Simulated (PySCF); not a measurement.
# epifluorohydrin (C₃H₅FO): core binding energies at several levels of theory, part 2 of 3

PySCF 2.14.0. Atoms count from 0.

## Step 6: Core holes by ΔSCF: PBE, X2C

What the job is given:

```
{"job": {"kind": "xps", "xc": "PBE"}, "charge": 0, "multiplicity": 1}
F      1.949405     0.264475     0.844449
C      1.198935     0.148040    -0.295951
C     -0.233016     0.494569    -0.006776
C     -1.202770    -0.537145     0.357160
O     -1.168804     0.013361    -0.941998
H      1.257268    -0.885013    -0.678777
H      1.610797     0.826360    -1.063152
H     -0.403685     1.521929     0.346193
H     -0.872966    -1.580905     0.442285
H     -2.074523    -0.267250     0.966019
```

Level: delta-SCF UKS PBE, pcX-2 on the ionised atom, pcseg-1 elsewhere, spin-free X2C.

Output:

```text
ground state, core basis on atom 0 (F), 126 functions
  cycle   1  E = -292.12605867  |g| = 6.66e-01
  cycle   2  E = -291.87423706  |g| = 1.37e+00
  cycle   3  E = -292.19976695  |g| = 1.51e-01
  cycle   4  E = -292.20375995  |g| = 7.33e-02
  cycle   5  E = -292.20459955  |g| = 2.04e-02
  cycle   6  E = -292.20466723  |g| = 6.51e-03
  cycle   7  E = -292.20467520  |g| = 6.76e-04
  cycle   8  E = -292.20467697  |g| = 3.68e-04
  E(ground) = -292.20484866 Eh
hole in F 1s of atom 0
  cycle   1  E = -265.89138888  |g| = 2.61e+00
  cycle   2  E = -263.89119762  |g| = 2.89e+00
  cycle   3  E = -265.74534247  |g| = 1.53e+00
  cycle   4  E = -266.72154559  |g| = 4.49e-01
  cycle   5  E = -266.75579275  |g| = 2.84e-01
  cycle   6  E = -266.78645396  |g| = 6.95e-02
  cycle   7  E = -266.78830639  |g| = 1.42e-02
  cycle   8  E = -266.78839855  |g| = 4.76e-03
  cycle   9  E = -266.78840815  |g| = 1.00e-03
  cycle  10  E = -266.78840834  |g| = 3.04e-04
  E(ion) = -266.78829958 Eh   <S^2> = 0.7546   hole on atom = 1.000   binding energy = 691.620 eV
ground state, core basis on atom 1 (C), 126 functions
  cycle   1  E = -292.15673117  |g| = 9.31e-02
  cycle   2  E = -292.15501105  |g| = 1.18e-01
  cycle   3  E = -292.15715923  |g| = 3.32e-02
  cycle   4  E = -292.15733717  |g| = 4.36e-03
  cycle   5  E = -292.15734161  |g| = 6.99e-04
  cycle   6  E = -292.15734316  |g| = 3.24e-04
  E(ground) = -292.15723809 Eh
hole in C 1s of atom 1
  cycle   1  E = -280.87039279  |g| = 1.52e+00
  cycle   2  E = -277.33235341  |g| = 2.87e+00
  cycle   3  E = -280.75749191  |g| = 1.27e+00
  cycle   4  E = -281.32556250  |g| = 4.66e-01
  cycle   5  E = -281.39533183  |g| = 1.90e-01
  cycle   6  E = -281.40654347  |g| = 7.46e-02
  cycle   7  E = -281.40893256  |g| = 1.73e-02
  cycle   8  E = -281.40904561  |g| = 6.64e-03
  cycle   9  E = -281.40906271  |g| = 2.14e-03
  cycle  10  E = -281.40906425  |g| = 6.41e-04
  cycle  11  E = -281.40906518  |g| = 1.41e-04
  E(ion) = -281.40897018 Eh   <S^2> = 0.7617   hole on atom = 1.000   binding energy = 292.475 eV
ground state, core basis on atom 2 (C), 126 functions
  cycle   1  E = -292.15682698  |g| = 7.82e-02
  cycle   2  E = -292.15649176  |g| = 5.36e-02
  cycle   3  E = -292.15665905  |g| = 4.49e-02
  cycle   4  E = -292.15699728  |g| = 1.18e-02
  cycle   5  E = -292.15702448  |g| = 1.65e-03
  cycle   6  E = -292.15702546  |g| = 4.98e-04
  E(ground) = -292.15721342 Eh
hole in C 1s of atom 2
  cycle   1  E = -280.88566973  |g| = 1.53e+00
  cycle   2  E = -279.47591632  |g| = 2.36e+00
  cycle   3  E = -281.31845535  |g| = 5.53e-01
  cycle   4  E = -281.36801531  |g| = 4.20e-01
  cycle   5  E = -281.43065656  |g| = 9.89e-02
  cycle   6  E = -281.43409754  |g| = 4.30e-02
  cycle   7  E = -281.43477222  |g| = 8.62e-03
  cycle   8  E = -281.43479582  |g| = 3.41e-03
  cycle   9  E = -281.43480048  |g| = 6.91e-04
  cycle  10  E = -281.43480063  |g| = 3.15e-04
  E(ion) = -281.43498217 Eh   <S^2> = 0.7624   hole on atom = 1.000   binding energy = 291.767 eV
ground state, core basis on atom 3 (C), 126 functions
  cycle   1  E = -292.15555229  |g| = 7.65e-02
  cycle   2  E = -292.15517079  |g| = 4.94e-02
  cycle   3  E = -292.15528257  |g| = 4.44e-02
  cycle   4  E = -292.15572023  |g| = 7.25e-03
  cycle   5  E = -292.15572849  |g| = 9.18e-04
  cycle   6  E = -292.15573049  |g| = 3.76e-04
  E(ground) = -292.15621946 Eh
hole in C 1s of atom 3
  cycle   1  E = -280.88931785  |g| = 1.52e+00
  cycle   2  E = -277.94102194  |g| = 2.79e+00
  cycle   3  E = -281.00380600  |g| = 1.04e+00
  cycle   4  E = -281.32347016  |g| = 5.50e-01
  cycle   5  E = -281.41396385  |g| = 2.45e-01
  cycle   6  E = -281.43420161  |g| = 7.70e-02
  cycle   7  E = -281.43616129  |g| = 2.34e-02
  cycle   8  E = -281.43637662  |g| = 5.37e-03
  cycle   9  E = -281.43639003  |g| = 8.71e-04
  cycle  10  E = -281.43638974  |g| = 2.56e-04
  E(ion) = -281.43682650 Eh   <S^2> = 0.7624   hole on atom = 1.000   binding energy = 291.690 eV
ground state, core basis on atom 4 (O), 126 functions
  cycle   1  E = -292.18306406  |g| = 1.13e-01
  cycle   2  E = -292.18248829  |g| = 6.44e-02
  cycle   3  E = -292.18174683  |g| = 9.18e-02
  cycle   4  E = -292.18320977  |g| = 4.73e-03
  cycle   5  E = -292.18321369  |g| = 1.48e-03
  cycle   6  E = -292.18321529  |g| = 1.62e-04
  E(ground) = -292.18331851 Eh
hole in O 1s of atom 4
  cycle   1  E = -271.59099206  |g| = 2.25e+00
  cycle   2  E = -267.90183332  |g| = 3.37e+00
  cycle   3  E = -271.69426457  |g| = 1.32e+00
  cycle   4  E = -272.35443721  |g| = 4.22e-01
  cycle   5  E = -272.39496125  |g| = 1.97e-01
  cycle   6  E = -272.40706402  |g| = 5.58e-02
  cycle   7  E = -272.40831532  |g| = 1.21e-02
  cycle   8  E = -272.40837416  |g| = 4.38e-03
  cycle   9  E = -272.40838331  |g| = 1.04e-03
  cycle  10  E = -272.40838479  |g| = 2.51e-04
  E(ion) = -272.40849599 Eh   <S^2> = 0.7584   hole on atom = 1.000   binding energy = 538.100 eV
```

Wall time 15 s (1 thread of Arm Neoverse V1, shared host); peak memory 0.53 GiB.

Binding energies by hole, beside the orbital energy of the ground state; the difference holds orbital relaxation and, for a density functional, its self-interaction error:

```
     hole  stands for                environment  ΔSCF (eV)  −ε (eV)   ⟨S²⟩
F1s on F0          F0  fluorine on an sp3 carbon     691.62    660.4  0.755
C1s on C1          C1        sp3 CH2 bonded to F     292.48    271.3  0.762
C1s on C2          C2        epoxide ring carbon     291.77    270.8  0.762
C1s on C3          C3        epoxide ring carbon     291.69    270.7  0.762
O1s on O4          O4               ether oxygen     538.10    511.3  0.758
```

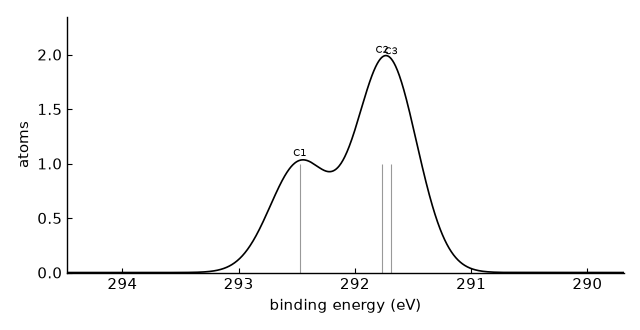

The C1s photoelectron lines, weighted by the number of atoms. Lines are broadened to a width of 0.60 eV (Gaussian).

## Step 7: X-ray photoelectron lines: HF, X2C

Same as in step 6 but for these lines:

```diff
@@ -1,2 +1,2 @@
-{"job": {"kind": "xps", "xc": "PBE"}, "charge": 0, "multiplicity": 1}
+{"job": {"kind": "xps", "xc": "HF"}, "charge": 0, "multiplicity": 1}
 F      1.949405     0.264475     0.844449
```

Level: delta-SCF UKS HF, pcX-2 on the ionised atom, pcseg-1 elsewhere, spin-free X2C.

Output:

```text
ground state, core basis on atom 0 (F), 126 functions
  cycle   1  E = -290.80218418  |g| = 7.41e-01
  cycle   2  E = -290.88998433  |g| = 4.61e-01
  cycle   3  E = -290.92654134  |g| = 6.60e-02
  cycle   4  E = -290.92770606  |g| = 2.05e-02
  cycle   5  E = -290.92782277  |g| = 5.24e-03
  cycle   6  E = -290.92783112  |g| = 1.95e-03
  cycle   7  E = -290.92783267  |g| = 5.82e-04
  cycle   8  E = -290.92783283  |g| = 1.33e-04
  E(ground) = -290.92783283 Eh
hole in F 1s of atom 0
  cycle   1  E = -264.61402889  |g| = 2.56e+00
  cycle   2  E = -265.27827216  |g| = 1.16e+00
  cycle   3  E = -265.49864706  |g| = 8.63e-02
  cycle   4  E = -265.50059708  |g| = 2.37e-02
  cycle   5  E = -265.50085317  |g| = 1.26e-02
  cycle   6  E = -265.50095026  |g| = 4.13e-03
  cycle   7  E = -265.50096294  |g| = 1.29e-03
  cycle   8  E = -265.50096446  |g| = 4.95e-04
  E(ion) = -265.50096446 Eh   <S^2> = 0.7614   hole on atom = 1.000   binding energy = 691.900 eV
ground state, core basis on atom 1 (C), 126 functions
  cycle   1  E = -290.87782955  |g| = 5.63e-02
  cycle   2  E = -290.87814331  |g| = 3.28e-02
  cycle   3  E = -290.87830457  |g| = 2.94e-03
  cycle   4  E = -290.87830700  |g| = 5.46e-04
  cycle   5  E = -290.87830716  |g| = 1.80e-04
  E(ground) = -290.87830716 Eh
hole in C 1s of atom 1
  cycle   1  E = -279.55089932  |g| = 1.48e+00
  cycle   2  E = -279.88950138  |g| = 7.84e-01
  cycle   3  E = -280.07768187  |g| = 1.51e-01
  cycle   4  E = -280.08564691  |g| = 4.64e-02
  cycle   5  E = -280.08669187  |g| = 1.86e-02
  cycle   6  E = -280.08728426  |g| = 1.19e-02
  cycle   7  E = -280.08764856  |g| = 6.51e-03
  cycle   8  E = -280.08775264  |g| = 3.07e-03
  cycle   9  E = -280.08777359  |g| = 1.69e-03
  cycle  10  E = -280.08777964  |g| = 9.25e-04
  cycle  11  E = -280.08778196  |g| = 2.86e-04
  E(ion) = -280.08778196 Eh   <S^2> = 0.7971   hole on atom = 1.000   binding energy = 293.625 eV
ground state, core basis on atom 2 (C), 126 functions
  cycle   1  E = -290.88082255  |g| = 3.47e-02
  cycle   2  E = -290.88098924  |g| = 6.78e-03
  cycle   3  E = -290.88099985  |g| = 2.88e-03
  cycle   4  E = -290.88100184  |g| = 6.58e-04
  cycle   5  E = -290.88100201  |g| = 3.12e-04
  E(ground) = -290.88100201 Eh
hole in C 1s of atom 2
  cycle   1  E = -279.57599959  |g| = 1.50e+00
  cycle   2  E = -279.88363329  |g| = 8.68e-01
  cycle   3  E = -280.11772280  |g| = 1.54e-01
  cycle   4  E = -280.12671402  |g| = 5.02e-02
  cycle   5  E = -280.12800524  |g| = 2.05e-02
  cycle   6  E = -280.12868978  |g| = 1.34e-02
  cycle   7  E = -280.12922107  |g| = 7.55e-03
  cycle   8  E = -280.12942170  |g| = 3.79e-03
  cycle   9  E = -280.12946536  |g| = 1.88e-03
  cycle  10  E = -280.12947432  |g| = 9.65e-04
  cycle  11  E = -280.12947651  |g| = 3.83e-04
  E(ion) = -280.12947651 Eh   <S^2> = 0.8114   hole on atom = 1.000   binding energy = 292.564 eV
ground state, core basis on atom 3 (C), 126 functions
  cycle   1  E = -290.87796067  |g| = 3.14e-02
  cycle   2  E = -290.87810076  |g| = 8.24e-03
  cycle   3  E = -290.87811490  |g| = 3.38e-03
  cycle   4  E = -290.87811771  |g| = 6.55e-04
  cycle   5  E = -290.87811787  |g| = 3.16e-04
  E(ground) = -290.87811787 Eh
hole in C 1s of atom 3
  cycle   1  E = -279.57665036  |g| = 1.49e+00
  cycle   2  E = -279.90249029  |g| = 8.32e-01
  cycle   3  E = -280.11658595  |g| = 1.47e-01
  cycle   4  E = -280.12478351  |g| = 4.99e-02
  cycle   5  E = -280.12607093  |g| = 2.04e-02
  cycle   6  E = -280.12677459  |g| = 1.34e-02
  cycle   7  E = -280.12730149  |g| = 7.48e-03
  cycle   8  E = -280.12750533  |g| = 3.69e-03
  cycle   9  E = -280.12755138  |g| = 1.65e-03
  cycle  10  E = -280.12755908  |g| = 7.87e-04
  cycle  11  E = -280.12756048  |g| = 3.70e-04
  E(ion) = -280.12756048 Eh   <S^2> = 0.8117   hole on atom = 1.000   binding energy = 292.538 eV
ground state, core basis on atom 4 (O), 126 functions
  cycle   1  E = -290.90737232  |g| = 3.71e-02
  cycle   2  E = -290.90749917  |g| = 8.75e-03
  cycle   3  E = -290.90751026  |g| = 5.32e-03
  cycle   4  E = -290.90751506  |g| = 5.73e-04
  cycle   5  E = -290.90751522  |g| = 2.24e-04
  E(ground) = -290.90751522 Eh
hole in O 1s of atom 4
  cycle   1  E = -270.30812526  |g| = 2.20e+00
  cycle   2  E = -270.78664018  |g| = 1.25e+00
  cycle   3  E = -271.12478050  |g| = 1.24e-01
  cycle   4  E = -271.12947566  |g| = 2.63e-02
  cycle   5  E = -271.12997333  |g| = 1.44e-02
  cycle   6  E = -271.13023948  |g| = 6.67e-03
  cycle   7  E = -271.13032077  |g| = 2.49e-03
  cycle   8  E = -271.13032979  |g| = 1.10e-03
  cycle   9  E = -271.13033156  |g| = 3.63e-04
  E(ion) = -271.13033156 Eh   <S^2> = 0.7762   hole on atom = 1.000   binding energy = 538.165 eV
```

Run time: 12 s. Hardware: 1 thread of Arm Neoverse V1, shared host; peak memory 0.53 GiB.

The holes in one table. −ε is the ground-state orbital energy:

| hole | stands for | environment | ΔSCF (eV) | −ε (eV) | ⟨S²⟩ |
| --- | --- | --- | --- | --- | --- |
| F1s on F0 | F0 | fluorine on an sp3 carbon | 691.90 | 716.0 | 0.761 |
| C1s on C1 | C1 | sp3 CH2 bonded to F | 293.63 | 308.2 | 0.797 |
| C1s on C2 | C2 | epoxide ring carbon | 292.56 | 307.6 | 0.811 |
| C1s on C3 | C3 | epoxide ring carbon | 292.54 | 307.5 | 0.812 |
| O1s on O4 | O4 | ether oxygen | 538.16 | 560.5 | 0.776 |

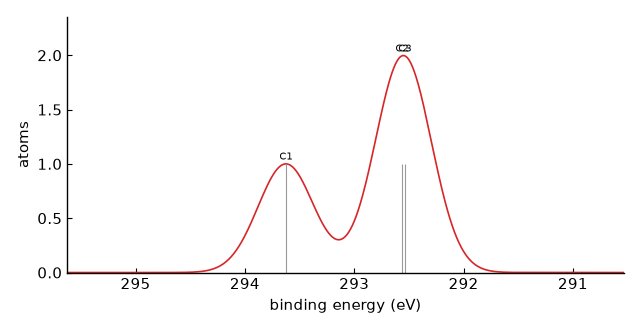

The C1s photoelectron lines, weighted by the number of atoms. Lines are broadened to a width of 0.60 eV (Gaussian).

## Step 8: Core holes by ΔSCF: SCAN, X2C

Same as in step 7 but for these lines:

```diff
@@ -1,2 +1,2 @@
-{"job": {"kind": "xps", "xc": "HF"}, "charge": 0, "multiplicity": 1}
+{"job": {"kind": "xps", "basis": "pcX-1"}, "charge": 0, "multiplicity": 1}
 F      1.949405     0.264475     0.844449
```

Level: delta-SCF UKS SCAN, pcX-1 on the ionised atom, pcseg-1 elsewhere, spin-free X2C.

Output:

```text
ground state, core basis on atom 0 (F), 105 functions
  cycle   1  E = -292.27190474  |g| = 6.67e-01
  cycle   2  E = -292.12414515  |g| = 1.15e+00
  cycle   3  E = -292.33987671  |g| = 1.33e-01
  cycle   4  E = -292.34304618  |g| = 5.92e-02
  cycle   5  E = -292.34357889  |g| = 1.60e-02
  cycle   6  E = -292.34362540  |g| = 4.65e-03
  cycle   7  E = -292.34363007  |g| = 7.26e-04
  cycle   8  E = -292.34363036  |g| = 4.40e-04
  E(ground) = -292.35130393 Eh
hole in F 1s of atom 0
  cycle   1  E = -266.01328364  |g| = 2.57e+00
  cycle   2  E = -264.55279368  |g| = 2.61e+00
  cycle   3  E = -266.07100962  |g| = 1.34e+00
  cycle   4  E = -266.82529133  |g| = 3.81e-01
  cycle   5  E = -266.85645683  |g| = 2.17e-01
  cycle   6  E = -266.87465675  |g| = 5.16e-02
  cycle   7  E = -266.87572474  |g| = 8.89e-03
  cycle   8  E = -266.87575829  |g| = 4.08e-03
  cycle   9  E = -266.87576647  |g| = 7.88e-04
  cycle  10  E = -266.87576661  |g| = 3.01e-04
  E(ion) = -266.88916817 Eh   <S^2> = 0.7566   hole on atom = 1.000   binding energy = 692.860 eV
ground state, core basis on atom 1 (C), 105 functions
  cycle   1  E = -292.34672014  |g| = 4.41e-02
  cycle   2  E = -292.34652950  |g| = 5.27e-02
  cycle   3  E = -292.34705117  |g| = 6.86e-03
  cycle   4  E = -292.34705391  |g| = 5.17e-03
  cycle   5  E = -292.34706077  |g| = 8.99e-04
  cycle   6  E = -292.34705921  |g| = 2.65e-04
  E(ground) = -292.35206775 Eh
hole in C 1s of atom 1
  cycle   1  E = -281.02132148  |g| = 1.50e+00
  cycle   2  E = -277.96818338  |g| = 2.63e+00
  cycle   3  E = -281.00594708  |g| = 1.17e+00
  cycle   4  E = -281.49490499  |g| = 4.07e-01
  cycle   5  E = -281.55163510  |g| = 1.64e-01
  cycle   6  E = -281.56020118  |g| = 5.64e-02
  cycle   7  E = -281.56167379  |g| = 1.21e-02
  cycle   8  E = -281.56173089  |g| = 7.69e-03
  cycle   9  E = -281.56176040  |g| = 2.54e-03
  cycle  10  E = -281.56176438  |g| = 1.90e-03
  cycle  11  E = -281.56176659  |g| = 5.62e-04
  cycle  12  E = -281.56176678  |g| = 1.15e-04
  E(ion) = -281.56758099 Eh   <S^2> = 0.7723   hole on atom = 1.000   binding energy = 293.461 eV
ground state, core basis on atom 2 (C), 105 functions
  cycle   1  E = -292.34744957  |g| = 4.89e-02
  cycle   2  E = -292.34711581  |g| = 6.12e-02
  cycle   3  E = -292.34794569  |g| = 6.97e-03
  cycle   4  E = -292.34794877  |g| = 5.06e-03
  cycle   5  E = -292.34795368  |g| = 1.22e-03
  cycle   6  E = -292.34795357  |g| = 2.97e-04
  E(ground) = -292.35380445 Eh
hole in C 1s of atom 2
  cycle   1  E = -281.03876927  |g| = 1.51e+00
  cycle   2  E = -280.06431703  |g| = 2.07e+00
  cycle   3  E = -281.49327584  |g| = 5.13e-01
  cycle   4  E = -281.55181699  |g| = 3.27e-01
  cycle   5  E = -281.59042674  |g| = 7.60e-02
  cycle   6  E = -281.59243368  |g| = 3.38e-02
  cycle   7  E = -281.59287548  |g| = 8.31e-03
  cycle   8  E = -281.59290499  |g| = 4.72e-03
  cycle   9  E = -281.59292089  |g| = 1.65e-03
  cycle  10  E = -281.59292387  |g| = 7.92e-04
  cycle  11  E = -281.59292421  |g| = 2.89e-04
  E(ion) = -281.59790522 Eh   <S^2> = 0.7738   hole on atom = 1.000   binding energy = 292.683 eV
ground state, core basis on atom 3 (C), 105 functions
  cycle   1  E = -292.34643870  |g| = 4.65e-02
  cycle   2  E = -292.34585843  |g| = 6.61e-02
  cycle   3  E = -292.34689620  |g| = 4.72e-03
  cycle   4  E = -292.34690066  |g| = 3.32e-03
  cycle   5  E = -292.34690184  |g| = 8.50e-04
  cycle   6  E = -292.34690078  |g| = 1.78e-04
  E(ground) = -292.35260956 Eh
hole in C 1s of atom 3
  cycle   1  E = -281.04315316  |g| = 1.50e+00
  cycle   2  E = -280.08191250  |g| = 2.00e+00
  cycle   3  E = -281.51944746  |g| = 4.34e-01
  cycle   4  E = -281.57393191  |g| = 2.35e-01
  cycle   5  E = -281.59136508  |g| = 8.72e-02
  cycle   6  E = -281.59415717  |g| = 2.73e-02
  cycle   7  E = -281.59447662  |g| = 7.12e-03
  cycle   8  E = -281.59450040  |g| = 4.95e-03
  cycle   9  E = -281.59451552  |g| = 1.83e-03
  cycle  10  E = -281.59451907  |g| = 8.63e-04
  cycle  11  E = -281.59451990  |g| = 3.66e-04
  E(ion) = -281.59897588 Eh   <S^2> = 0.7731   hole on atom = 1.000   binding energy = 292.621 eV
ground state, core basis on atom 4 (O), 105 functions
  cycle   1  E = -292.34805862  |g| = 3.90e-02
  cycle   2  E = -292.34782107  |g| = 4.50e-02
  cycle   3  E = -292.34833121  |g| = 6.47e-03
  cycle   4  E = -292.34833988  |g| = 3.80e-03
  cycle   5  E = -292.34834261  |g| = 7.83e-04
  cycle   6  E = -292.34834354  |g| = 2.72e-04
  E(ground) = -292.35152048 Eh
hole in O 1s of atom 4
  cycle   1  E = -271.73276730  |g| = 2.21e+00
  cycle   2  E = -270.95632612  |g| = 2.36e+00
  cycle   3  E = -272.41369263  |g| = 6.16e-01
  cycle   4  E = -272.49304251  |g| = 3.71e-01
  cycle   5  E = -272.53476671  |g| = 1.02e-01
  cycle   6  E = -272.53815262  |g| = 2.09e-02
  cycle   7  E = -272.53833940  |g| = 6.05e-03
  cycle   8  E = -272.53835835  |g| = 1.27e-03
  cycle   9  E = -272.53835844  |g| = 3.59e-04
  E(ion) = -272.54330554 Eh   <S^2> = 0.7646   hole on atom = 1.000   binding energy = 539.009 eV
```

Wall time 19 s (1 thread of Arm Neoverse V1, shared host); peak memory 0.53 GiB.

Binding energies by hole, beside the orbital energy of the ground state; the difference holds orbital relaxation and, for a density functional, its self-interaction error:

```
     hole  stands for                environment  ΔSCF (eV)  −ε (eV)   ⟨S²⟩
F1s on F0          F0  fluorine on an sp3 carbon     692.86    666.0  0.757
C1s on C1          C1        sp3 CH2 bonded to F     293.46    275.8  0.772
C1s on C2          C2        epoxide ring carbon     292.68    275.4  0.774
C1s on C3          C3        epoxide ring carbon     292.62    275.2  0.773
O1s on O4          O4               ether oxygen     539.01    516.9  0.765
```

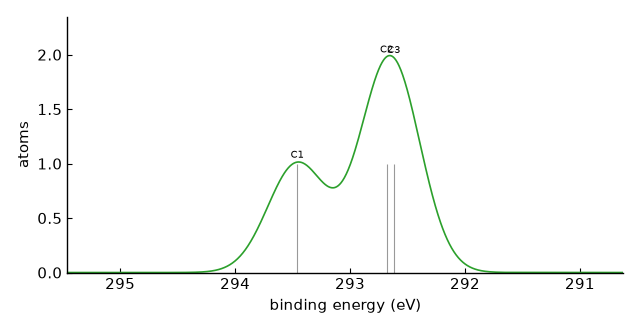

The C1s photoelectron lines, weighted by the number of atoms. Lines are broadened to a width of 0.60 eV (Gaussian).

[end of part 2 of 3]
